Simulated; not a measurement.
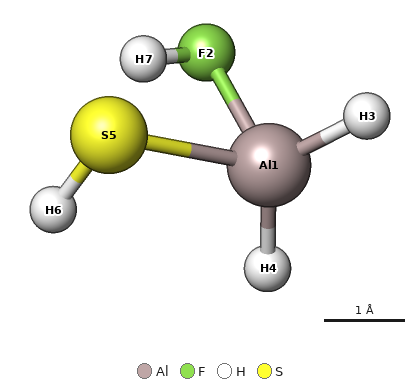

Figure 1. The input geometry (ball-and-stick view, seen at a tilt; atoms are numbered from 1 in the order of the input). Sticks mark near contacts.

Run report: AlH$_{4}$SF, molecular dynamics (part 1 of 4)

System: AlH$_{4}$SF.
Method: RKS B3LYP/def2-SVP.

It belongs to a series of runs on one base structure; here: dynamics from the highest image of the converged band. Figures and captions count atoms from 1; the log counts them from 0 in places.

Input:
```yaml
crystal:
  periodic: [false, false, false]
  atoms:
    - { symbol: Al, position_ang: [0.107492, -0.341195, -0.134525] }
    - { symbol: F, position_ang: [-0.083229, -0.153109, 1.786274] }
    - { symbol: H, position_ang: [1.509195, 0.267322, -0.516337] }
    - { symbol: H, position_ang: [-1.290768, 0.004242, -0.7769] }
    - { symbol: S, position_ang: [0.280273, -2.573419, 0.588847] }
    - { symbol: H, position_ang: [-1.038042, -2.851433, 0.448198] }
    - { symbol: H, position_ang: [0.024477, -1.216408, 1.778143] }
basis:
  gaussian: { orbitals: def2-SVP }
hamiltonian:
  xc: b3lyp
md:
  timestep: 0.5
  n_steps: 200
  ensemble: nve
  temperature: 100.0
  initial_velocities: maxwell_boltzmann
  seed: 11711
```

Run on 1 thread of Arm Neoverse V1, 24 GiB of memory available, shared host.

Launch command:
```bash
dft run input.yaml --threads 1 --pin off --max-ram 2048MiB --backend cpu --events-out ev --progress --plain --runs-dir out
```

Output:
```
Engine: dft, aarch64-unknown-linux-gnu
Functional definition: B3LYP
  parameter a0 = 0.2
  parameter ax = 0.72
  parameter ac = 0.81
  exchange = (1 - a0 - ax)*slater_x + ax*b88_x + a0*exact_x
  correlation = (1 - ac)*vwn_rpa_c + ac*lyp_c
708 factors; integrals over basis functions are off by at most 3.8e-4 eV
mean field evaluation 1: about -20207.7827 eV, gradient 2.7e1 eV
mean field evaluation 2: about -20207.1598 eV, gradient 3.7e1 eV
mean field evaluation 4: about -20209.1573 eV, gradient 1.2e0 eV
mean field evaluation 8: about -20209.1694 eV, gradient 8.7e-3 eV
mean field -20209.16943532 eV, -742.6732784812 hartree, gradient 7.4e-6 eV, S^2 0.000000; 0 other end points of the search recorded, 0 dependent functions left out
the calculation of the forces begins
reference -20209.16966698 eV, -742.6732869941 hartree; 21, 21 occupied and 49, 49 virtual orbitals, 708 factors
md step     0: t =     0.00 fs  T =   100.0 K  F+E_penalty+E_count = -20209.16943532 eV  E_kin = 0.064630 eV  conserved = -20209.10480533 eV  (24 SCF iters)
these checks for a lower state are left out or cut short: starts, cluster_reference, orbital_swaps, neighbouring_geometries, increment
708 factors; integrals over basis functions are off by at most 3.8e-4 eV
mean field evaluation 16: about -20209.1681 eV, gradient 4.1e-1 eV
mean field -20209.16851070 eV, -742.6732445020 hartree, gradient 1.3e-5 eV, S^2 0.000000; 0 other end points of the search recorded, 0 dependent functions left out
the calculation of the forces begins
reference -20209.16874233 eV, -742.6732530140 hartree; 21, 21 occupied and 49, 49 virtual orbitals, 708 factors
md step     1: t =     0.50 fs  T =    98.6 K  F+E_penalty+E_count = -20209.16851070 eV  E_kin = 0.063715 eV  conserved = -20209.10479545 eV  (23 SCF iters)
[... from here on the SCF iterations and repeated set-up lines of each step are left out, up to the last step ...]
md step     2: t =     1.00 fs  T =    94.7 K  F+E_penalty+E_count = -20209.16596749 eV  E_kin = 0.061195 eV  conserved = -20209.10477272 eV  (23 SCF iters)
md step     3: t =     1.50 fs  T =    88.8 K  F+E_penalty+E_count = -20209.16215679 eV  E_kin = 0.057416 eV  conserved = -20209.10474124 eV  (23 SCF iters)
md step     4: t =     2.00 fs  T =    81.8 K  F+E_penalty+E_count = -20209.15757022 eV  E_kin = 0.052864 eV  conserved = -20209.10470623 eV  (23 SCF iters)
md step     5: t =     2.50 fs  T =    74.4 K  F+E_penalty+E_count = -20209.15275667 eV  E_kin = 0.048083 eV  conserved = -20209.10467357 eV  (23 SCF iters)
md step     6: t =     3.00 fs  T =    67.4 K  F+E_penalty+E_count = -20209.14823344 eV  E_kin = 0.043586 eV  conserved = -20209.10464757 eV  (23 SCF iters)
md step     7: t =     3.50 fs  T =    61.6 K  F+E_penalty+E_count = -20209.14441299 eV  E_kin = 0.039782 eV  conserved = -20209.10463136 eV  (22 SCF iters)
md step     8: t =     4.00 fs  T =    57.1 K  F+E_penalty+E_count = -20209.14155391 eV  E_kin = 0.036928 eV  conserved = -20209.10462570 eV  (22 SCF iters)
md step     9: t =     4.50 fs  T =    54.3 K  F+E_penalty+E_count = -20209.13974624 eV  E_kin = 0.035116 eV  conserved = -20209.10462991 eV  (22 SCF iters)
md step    10: t =     5.00 fs  T =    53.0 K  F+E_penalty+E_count = -20209.13892543 eV  E_kin = 0.034284 eV  conserved = -20209.10464145 eV  (22 SCF iters)
md step    11: t =     5.50 fs  T =    53.0 K  F+E_penalty+E_count = -20209.13890975 eV  E_kin = 0.034252 eV  conserved = -20209.10465740 eV  (22 SCF iters)
md step    12: t =     6.00 fs  T =    53.8 K  F+E_penalty+E_count = -20209.13944606 eV  E_kin = 0.034771 eV  conserved = -20209.10467501 eV  (22 SCF iters)
md step    13: t =     6.50 fs  T =    55.0 K  F+E_penalty+E_count = -20209.14025417 eV  E_kin = 0.035562 eV  conserved = -20209.10469218 eV  (22 SCF iters)
md step    14: t =     7.00 fs  T =    56.3 K  F+E_penalty+E_count = -20209.14106209 eV  E_kin = 0.036355 eV  conserved = -20209.10470727 eV  (22 SCF iters)
md step    15: t =     7.50 fs  T =    57.1 K  F+E_penalty+E_count = -20209.14163133 eV  E_kin = 0.036912 eV  conserved = -20209.10471941 eV  (21 SCF iters)
md step    16: t =     8.00 fs  T =    57.3 K  F+E_penalty+E_count = -20209.14177267 eV  E_kin = 0.037045 eV  conserved = -20209.10472795 eV  (22 SCF iters)
md step    17: t =     8.50 fs  T =    56.7 K  F+E_penalty+E_count = -20209.14135711 eV  E_kin = 0.036625 eV  conserved = -20209.10473233 eV  (21 SCF iters)
md step    18: t =     9.00 fs  T =    55.1 K  F+E_penalty+E_count = -20209.14032450 eV  E_kin = 0.035592 eV  conserved = -20209.10473201 eV  (21 SCF iters)
md step    19: t =     9.50 fs  T =    52.6 K  F+E_penalty+E_count = -20209.13869065 eV  E_kin = 0.033964 eV  conserved = -20209.10472645 eV  (22 SCF iters)
md step    20: t =    10.00 fs  T =    49.3 K  F+E_penalty+E_count = -20209.13655255 eV  E_kin = 0.031836 eV  conserved = -20209.10471628 eV  (21 SCF iters)
md step    21: t =    10.50 fs  T =    45.5 K  F+E_penalty+E_count = -20209.13408395 eV  E_kin = 0.029382 eV  conserved = -20209.10470168 eV  (24 SCF iters)
md step    22: t =    11.00 fs  T =    41.5 K  F+E_penalty+E_count = -20209.13152478 eV  E_kin = 0.026840 eV  conserved = -20209.10468435 eV  (22 SCF iters)
md step    23: t =    11.50 fs  T =    37.9 K  F+E_penalty+E_count = -20209.12915547 eV  E_kin = 0.024489 eV  conserved = -20209.10466654 eV  (22 SCF iters)
md step    24: t =    12.00 fs  T =    35.0 K  F+E_penalty+E_count = -20209.12726167 eV  E_kin = 0.022611 eV  conserved = -20209.10465094 eV  (22 SCF iters)
md step    25: t =    12.50 fs  T =    33.2 K  F+E_penalty+E_count = -20209.12609260 eV  E_kin = 0.021452 eV  conserved = -20209.10464014 eV  (21 SCF iters)
md step    26: t =    13.00 fs  T =    32.8 K  F+E_penalty+E_count = -20209.12582071 eV  E_kin = 0.021185 eV  conserved = -20209.10463615 eV  (22 SCF iters)
md step    27: t =    13.50 fs  T =    33.8 K  F+E_penalty+E_count = -20209.12651008 eV  E_kin = 0.021870 eV  conserved = -20209.10464005 eV  (23 SCF iters)
md step    28: t =    14.00 fs  T =    36.3 K  F+E_penalty+E_count = -20209.12809938 eV  E_kin = 0.023448 eV  conserved = -20209.10465178 eV  (22 SCF iters)
md step    29: t =    14.50 fs  T =    39.8 K  F+E_penalty+E_count = -20209.13040206 eV  E_kin = 0.025732 eV  conserved = -20209.10467022 eV  (23 SCF iters)
md step    30: t =    15.00 fs  T =    44.0 K  F+E_penalty+E_count = -20209.13312383 eV  E_kin = 0.028430 eV  conserved = -20209.10469369 eV  (23 SCF iters)
md step    31: t =    15.50 fs  T =    48.2 K  F+E_penalty+E_count = -20209.13589295 eV  E_kin = 0.031174 eV  conserved = -20209.10471873 eV  (23 SCF iters)
md step    32: t =    16.00 fs  T =    51.9 K  F+E_penalty+E_count = -20209.13830554 eV  E_kin = 0.033563 eV  conserved = -20209.10474229 eV  (23 SCF iters)
md step    33: t =    16.50 fs  T =    54.5 K  F+E_penalty+E_count = -20209.13997568 eV  E_kin = 0.035214 eV  conserved = -20209.10476134 eV  (22 SCF iters)
md step    34: t =    17.00 fs  T =    55.4 K  F+E_penalty+E_count = -20209.14058824 eV  E_kin = 0.035815 eV  conserved = -20209.10477307 eV  (23 SCF iters)
md step    35: t =    17.50 fs  T =    54.4 K  F+E_penalty+E_count = -20209.13994683 eV  E_kin = 0.035172 eV  conserved = -20209.10477496 eV  (22 SCF iters)
md step    36: t =    18.00 fs  T =    51.4 K  F+E_penalty+E_count = -20209.13801002 eV  E_kin = 0.033244 eV  conserved = -20209.10476626 eV  (23 SCF iters)
md step    37: t =    18.50 fs  T =    46.7 K  F+E_penalty+E_count = -20209.13490561 eV  E_kin = 0.030158 eV  conserved = -20209.10474752 eV  (23 SCF iters)
md step    38: t =    19.00 fs  T =    40.5 K  F+E_penalty+E_count = -20209.13092129 eV  E_kin = 0.026200 eV  conserved = -20209.10472093 eV  (23 SCF iters)
md step    39: t =    19.50 fs  T =    33.7 K  F+E_penalty+E_count = -20209.12647045 eV  E_kin = 0.021780 eV  conserved = -20209.10469013 eV  (23 SCF iters)
md step    40: t =    20.00 fs  T =    26.9 K  F+E_penalty+E_count = -20209.12203744 eV  E_kin = 0.017378 eV  conserved = -20209.10465909 eV  (23 SCF iters)
md step    41: t =    20.50 fs  T =    20.9 K  F+E_penalty+E_count = -20209.11811217 eV  E_kin = 0.013480 eV  conserved = -20209.10463206 eV  (23 SCF iters)
md step    42: t =    21.00 fs  T =    16.3 K  F+E_penalty+E_count = -20209.11512204 eV  E_kin = 0.010509 eV  conserved = -20209.10461258 eV  (22 SCF iters)
md step    43: t =    21.50 fs  T =    13.6 K  F+E_penalty+E_count = -20209.11337311 eV  E_kin = 0.008769 eV  conserved = -20209.10460368 eV  (25 SCF iters)
md step    44: t =    22.00 fs  T =    13.0 K  F+E_penalty+E_count = -20209.11300611 eV  E_kin = 0.008400 eV  conserved = -20209.10460643 eV  (22 SCF iters)
md step    45: t =    22.50 fs  T =    14.5 K  F+E_penalty+E_count = -20209.11397713 eV  E_kin = 0.009357 eV  conserved = -20209.10462052 eV  (19 SCF iters)
md step    46: t =    23.00 fs  T =    17.7 K  F+E_penalty+E_count = -20209.11606356 eV  E_kin = 0.011420 eV  conserved = -20209.10464399 eV  (19 SCF iters)
md step    47: t =    23.50 fs  T =    22.0 K  F+E_penalty+E_count = -20209.11889592 eV  E_kin = 0.014223 eV  conserved = -20209.10467328 eV  (22 SCF iters)
md step    48: t =    24.00 fs  T =    26.8 K  F+E_penalty+E_count = -20209.12201284 eV  E_kin = 0.017309 eV  conserved = -20209.10470405 eV  (22 SCF iters)
md step    49: t =    24.50 fs  T =    31.3 K  F+E_penalty+E_count = -20209.12493083 eV  E_kin = 0.020199 eV  conserved = -20209.10473159 eV  (22 SCF iters)
md step    50: t =    25.00 fs  T =    34.8 K  F+E_penalty+E_count = -20209.12722006 eV  E_kin = 0.022469 eV  conserved = -20209.10475150 eV  (22 SCF iters)
md step    51: t =    25.50 fs  T =    36.8 K  F+E_penalty+E_count = -20209.12857390 eV  E_kin = 0.023813 eV  conserved = -20209.10476049 eV  (21 SCF iters)
md step    52: t =    26.00 fs  T =    37.3 K  F+E_penalty+E_count = -20209.12886005 eV  E_kin = 0.024103 eV  conserved = -20209.10475705 eV  (22 SCF iters)
md step    53: t =    26.50 fs  T =    36.2 K  F+E_penalty+E_count = -20209.12814330 eV  E_kin = 0.023402 eV  conserved = -20209.10474174 eV  (22 SCF iters)
md step    54: t =    27.00 fs  T =    34.0 K  F+E_penalty+E_count = -20209.12667484 eV  E_kin = 0.021957 eV  conserved = -20209.10471781 eV  (22 SCF iters)
md step    55: t =    27.50 fs  T =    31.2 K  F+E_penalty+E_count = -20209.12484611 eV  E_kin = 0.020157 eV  conserved = -20209.10468909 eV  (21 SCF iters)
md step    56: t =    28.00 fs  T =    28.6 K  F+E_penalty+E_count = -20209.12312033 eV  E_kin = 0.018460 eV  conserved = -20209.10466075 eV  (22 SCF iters)
md step    57: t =    28.50 fs  T =    26.8 K  F+E_penalty+E_count = -20209.12195004 eV  E_kin = 0.017312 eV  conserved = -20209.10463798 eV  (22 SCF iters)
md step    58: t =    29.00 fs  T =    26.4 K  F+E_penalty+E_count = -20209.12169812 eV  E_kin = 0.017074 eV  conserved = -20209.10462434 eV  (22 SCF iters)
md step    59: t =    29.50 fs  T =    27.8 K  F+E_penalty+E_count = -20209.12257917 eV  E_kin = 0.017957 eV  conserved = -20209.10462218 eV  (22 SCF iters)
md step    60: t =    30.00 fs  T =    30.9 K  F+E_penalty+E_count = -20209.12462749 eV  E_kin = 0.019996 eV  conserved = -20209.10463125 eV  (22 SCF iters)
md step    61: t =    30.50 fs  T =    35.7 K  F+E_penalty+E_count = -20209.12769969 eV  E_kin = 0.023050 eV  conserved = -20209.10464951 eV  (23 SCF iters)
md step    62: t =    31.00 fs  T =    41.5 K  F+E_penalty+E_count = -20209.13150626 eV  E_kin = 0.026833 eV  conserved = -20209.10467356 eV  (23 SCF iters)
md step    63: t =    31.50 fs  T =    47.9 K  F+E_penalty+E_count = -20209.13566500 eV  E_kin = 0.030966 eV  conserved = -20209.10469937 eV  (23 SCF iters)
md step    64: t =    32.00 fs  T =    54.2 K  F+E_penalty+E_count = -20209.13976441 eV  E_kin = 0.035041 eV  conserved = -20209.10472302 eV  (23 SCF iters)
md step    65: t =    32.50 fs  T =    59.9 K  F+E_penalty+E_count = -20209.14342477 eV  E_kin = 0.038683 eV  conserved = -20209.10474146 eV  (23 SCF iters)
md step    66: t =    33.00 fs  T =    64.4 K  F+E_penalty+E_count = -20209.14634617 eV  E_kin = 0.041594 eV  conserved = -20209.10475266 eV  (25 SCF iters)
md step    67: t =    33.50 fs  T =    67.4 K  F+E_penalty+E_count = -20209.14833846 eV  E_kin = 0.043582 eV  conserved = -20209.10475665 eV  (23 SCF iters)
md step    68: t =    34.00 fs  T =    69.0 K  F+E_penalty+E_count = -20209.14932771 eV  E_kin = 0.044574 eV  conserved = -20209.10475373 eV  (23 SCF iters)
md step    69: t =    34.50 fs  T =    69.0 K  F+E_penalty+E_count = -20209.14934792 eV  E_kin = 0.044602 eV  conserved = -20209.10474548 eV  (22 SCF iters)
md step    70: t =    35.00 fs  T =    67.7 K  F+E_penalty+E_count = -20209.14851849 eV  E_kin = 0.043785 eV  conserved = -20209.10473362 eV  (23 SCF iters)
md step    71: t =    35.50 fs  T =    65.4 K  F+E_penalty+E_count = -20209.14701816 eV  E_kin = 0.042299 eV  conserved = -20209.10471965 eV  (23 SCF iters)
md step    72: t =    36.00 fs  T =    62.4 K  F+E_penalty+E_count = -20209.14506111 eV  E_kin = 0.040356 eV  conserved = -20209.10470503 eV  (23 SCF iters)
md step    73: t =    36.50 fs  T =    59.1 K  F+E_penalty+E_count = -20209.14287782 eV  E_kin = 0.038188 eV  conserved = -20209.10469011 eV  (23 SCF iters)
md step    74: t =    37.00 fs  T =    55.7 K  F+E_penalty+E_count = -20209.14070491 eV  E_kin = 0.036030 eV  conserved = -20209.10467536 eV  (23 SCF iters)
md step    75: t =    37.50 fs  T =    52.8 K  F+E_penalty+E_count = -20209.13877797 eV  E_kin = 0.034117 eV  conserved = -20209.10466116 eV  (23 SCF iters)
md step    76: t =    38.00 fs  T =    50.6 K  F+E_penalty+E_count = -20209.13732478 eV  E_kin = 0.032677 eV  conserved = -20209.10464821 eV  (22 SCF iters)
md step    77: t =    38.50 fs  T =    49.4 K  F+E_penalty+E_count = -20209.13655296 eV  E_kin = 0.031915 eV  conserved = -20209.10463779 eV  (22 SCF iters)
md step    78: t =    39.00 fs  T =    49.5 K  F+E_penalty+E_count = -20209.13662869 eV  E_kin = 0.031997 eV  conserved = -20209.10463177 eV  (22 SCF iters)
md step    79: t =    39.50 fs  T =    51.1 K  F+E_penalty+E_count = -20209.13764716 eV  E_kin = 0.033015 eV  conserved = -20209.10463227 eV  (22 SCF iters)
md step    80: t =    40.00 fs  T =    54.1 K  F+E_penalty+E_count = -20209.13960051 eV  E_kin = 0.034960 eV  conserved = -20209.10464093 eV  (22 SCF iters)
md step    81: t =    40.50 fs  T =    58.3 K  F+E_penalty+E_count = -20209.14235319 eV  E_kin = 0.037695 eV  conserved = -20209.10465789 eV  (22 SCF iters)
md step    82: t =    41.00 fs  T =    63.4 K  F+E_penalty+E_count = -20209.14563746 eV  E_kin = 0.040955 eV  conserved = -20209.10468201 eV  (22 SCF iters)
md step    83: t =    41.50 fs  T =    68.6 K  F+E_penalty+E_count = -20209.14907467 eV  E_kin = 0.044365 eV  conserved = -20209.10470992 eV  (22 SCF iters)
md step    84: t =    42.00 fs  T =    73.5 K  F+E_penalty+E_count = -20209.15222693 eV  E_kin = 0.047490 eV  conserved = -20209.10473736 eV  (23 SCF iters)
md step    85: t =    42.50 fs  T =    77.2 K  F+E_penalty+E_count = -20209.15466849 eV  E_kin = 0.049909 eV  conserved = -20209.10475909 eV  (23 SCF iters)
md step    86: t =    43.00 fs  T =    79.4 K  F+E_penalty+E_count = -20209.15606621 eV  E_kin = 0.051296 eV  conserved = -20209.10477063 eV  (23 SCF iters)
md step    87: t =    43.50 fs  T =    79.7 K  F+E_penalty+E_count = -20209.15624879 eV  E_kin = 0.051480 eV  conserved = -20209.10476911 eV  (23 SCF iters)
md step    88: t =    44.00 fs  T =    78.1 K  F+E_penalty+E_count = -20209.15525012 eV  E_kin = 0.050496 eV  conserved = -20209.10475448 eV  (23 SCF iters)
md step    89: t =    44.50 fs  T =    75.2 K  F+E_penalty+E_count = -20209.15331302 eV  E_kin = 0.048584 eV  conserved = -20209.10472858 eV  (25 SCF iters)
md step    90: t =    45.00 fs  T =    71.4 K  F+E_penalty+E_count = -20209.15085421 eV  E_kin = 0.046158 eV  conserved = -20209.10469616 eV  (23 SCF iters)
md step    91: t =    45.50 fs  T =    67.7 K  F+E_penalty+E_count = -20209.14839081 eV  E_kin = 0.043727 eV  conserved = -20209.10466332 eV  (23 SCF iters)
md step    92: t =    46.00 fs  T =    64.7 K  F+E_penalty+E_count = -20209.14644438 eV  E_kin = 0.041808 eV  conserved = -20209.10463649 eV  (23 SCF iters)
md step    93: t =    46.50 fs  T =    63.2 K  F+E_penalty+E_count = -20209.14543980 eV  E_kin = 0.040819 eV  conserved = -20209.10462112 eV  (23 SCF iters)
md step    94: t =    47.00 fs  T =    63.4 K  F+E_penalty+E_count = -20209.14561973 eV  E_kin = 0.040999 eV  conserved = -20209.10462053 eV  (23 SCF iters)
md step    95: t =    47.50 fs  T =    65.5 K  F+E_penalty+E_count = -20209.14699312 eV  E_kin = 0.042358 eV  conserved = -20209.10463510 eV  (23 SCF iters)
md step    96: t =    48.00 fs  T =    69.1 K  F+E_penalty+E_count = -20209.14932932 eV  E_kin = 0.044667 eV  conserved = -20209.10466218 eV  (22 SCF iters)
md step    97: t =    48.50 fs  T =    73.5 K  F+E_penalty+E_count = -20209.15219953 eV  E_kin = 0.047503 eV  conserved = -20209.10469665 eV  (23 SCF iters)
md step    98: t =    49.00 fs  T =    77.9 K  F+E_penalty+E_count = -20209.15505708 eV  E_kin = 0.050325 eV  conserved = -20209.10473204 eV  (23 SCF iters)
md step    99: t =    49.50 fs  T =    81.4 K  F+E_penalty+E_count = -20209.15733922 eV  E_kin = 0.052577 eV  conserved = -20209.10476181 eV  (23 SCF iters)
md step   100: t =    50.00 fs  T =    83.2 K  F+E_penalty+E_count = -20209.15856914 eV  E_kin = 0.053789 eV  conserved = -20209.10478056 eV  (23 SCF iters)
md step   101: t =    50.50 fs  T =    83.0 K  F+E_penalty+E_count = -20209.15843865 eV  E_kin = 0.053653 eV  conserved = -20209.10478597 eV  (23 SCF iters)
md step   102: t =    51.00 fs  T =    80.6 K  F+E_penalty+E_count = -20209.15685234 eV  E_kin = 0.052075 eV  conserved = -20209.10477753 eV  (23 SCF iters)
md step   103: t =    51.50 fs  T =    76.1 K  F+E_penalty+E_count = -20209.15393179 eV  E_kin = 0.049174 eV  conserved = -20209.10475780 eV  (23 SCF iters)
md step   104: t =    52.00 fs  T =    70.0 K  F+E_penalty+E_count = -20209.14997702 eV  E_kin = 0.045246 eV  conserved = -20209.10473106 eV  (23 SCF iters)
md step   105: t =    52.50 fs  T =    63.0 K  F+E_penalty+E_count = -20209.14539990 eV  E_kin = 0.040697 eV  conserved = -20209.10470272 eV  (23 SCF iters)
md step   106: t =    53.00 fs  T =    55.7 K  F+E_penalty+E_count = -20209.14064385 eV  E_kin = 0.035967 eV  conserved = -20209.10467694 eV  (23 SCF iters)
```

Run time: the B3LYP/def2-SVP dynamics run behind this (7 atoms in its input) needed 7.7 min of wall time on one thread of Arm Neoverse V1. The machine was shared, and the program was a development build.
